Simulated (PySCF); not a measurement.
# CH$_{13}$NSi$_{4}$ (SMILES N[Si]([SiH3])([SiH3])C[SiH3]): what the fields show

```xyz
19

N    -0.8067    1.1674   -1.8998
Si   -0.4593    0.3149   -0.4184
Si   -0.7521    1.9199    1.2351
Si   -1.6857   -1.6580   -0.1657
C     1.3916   -0.1364   -0.6560
Si    2.2491   -0.9444    0.8255
H    -1.7144    1.5843   -2.0277
H    -0.4925    0.7822   -2.7767
H    -2.1146    2.4692    1.2150
H    -0.5824    1.3325    2.5685
H     0.1368    3.0851    1.1901
H    -1.4213   -2.6947   -1.1742
H    -3.1307   -1.4035   -0.2627
H    -1.4734   -2.2956    1.1368
H     1.4823   -0.8049   -1.5146
H     1.9357    0.7697   -0.9269
H     2.1605   -0.0615    1.9913
H     1.6053   -2.2244    1.1351
H     3.6619   -1.1925    0.5179
```

Geometry: GFN2-xTB.

Method: PySCF 2.14.0, CAM-B3LYP/def2-SVPD, SCF density, gas phase.

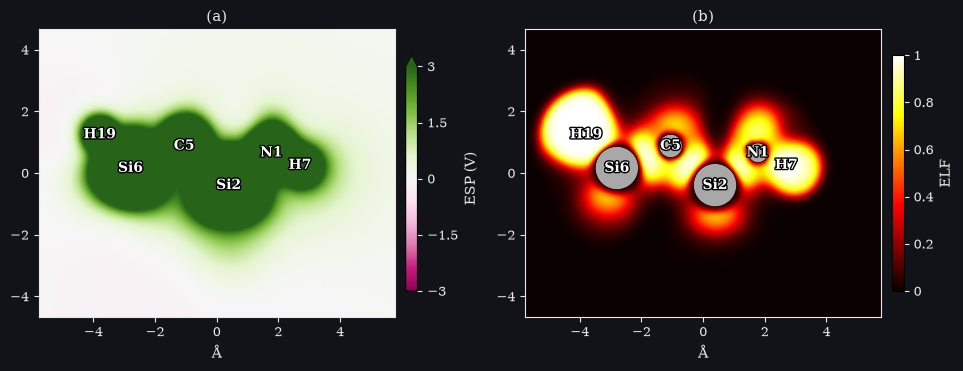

Figure 1. (a) electrostatic potential; (b) ELF on the plane of atoms N1, Si2 and C5. Grey discs cover the atomic cores in the ELF map.

### Interpret the plot.

Atoms in the plane: N, Si, C and H.
Si–N (1.74 Å): the ELF peaks at about 0.90 between the atoms: a polar covalent bond.
C–Si (1.89 Å): the ELF peaks at about 0.95 between the atoms (a covalent bond).
N–H (1.01 Å): the ELF climbs to about 1 towards the hydrogen, as it does in any bond to H (a covalent bond by its length).
Si–H (1.47 Å): the ELF climbs to about 1 towards the hydrogen.
The potential has no marked negative region in this plane.

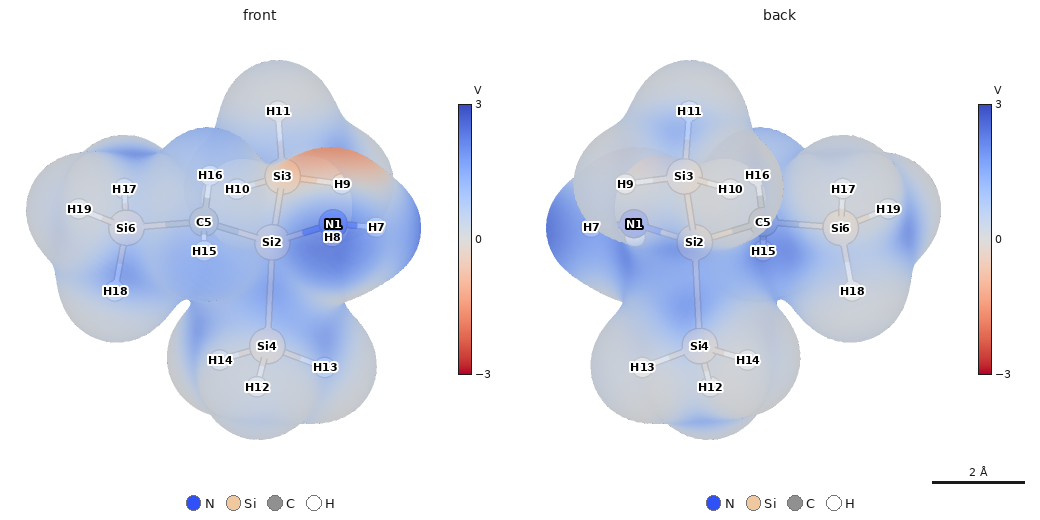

Figure 2. The electrostatic potential painted on the density surface at 0.004 e/bohr³, seen from the front and from behind; the colour scale runs from red (negative) to blue (positive).

### Which sites attract a positive test charge, and which a negative one?

A positive charge is drawn to the negative regions and a negative charge to the positive ones. The most negative region (about −1.3 V) lies over N1, the most positive (about +2.2 V) over H7 and H8. N1 is a likely acceptor of a hydrogen bond.

### How polar is the molecule by this calculation?

Its dipole moment is 1.68 D.

Timing: the TDDFT CAM-B3LYP/def2-SVPD run behind this (19 atoms in its input) took 82 s (wall time) on one thread of Arm Neoverse V1, with a peak memory of 1.1 GiB. The host was shared with other jobs, which can slow a run.
